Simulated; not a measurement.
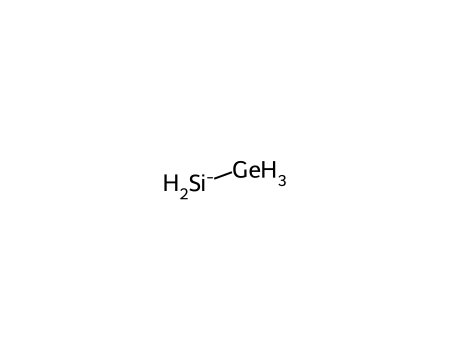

The picture comes from a calculation with the program.

The species has charge −1 and is a spin singlet.

Write the SMILES.

Answer. [SiH2-][GeH3]

What is the molecular formula?

Answer. GeH5Si, charge -1.

An optimisation with PBE0-D4/def2-TZVPD gave a structure of which point group?

Answer. Cs.

Timing: the PBE0-D4/def2-TZVPD relaxation behind this (7 atoms in its input) took 23 s of wall time on 2 threads of Arm Neoverse V1. The host was shared, and the program was a development build.
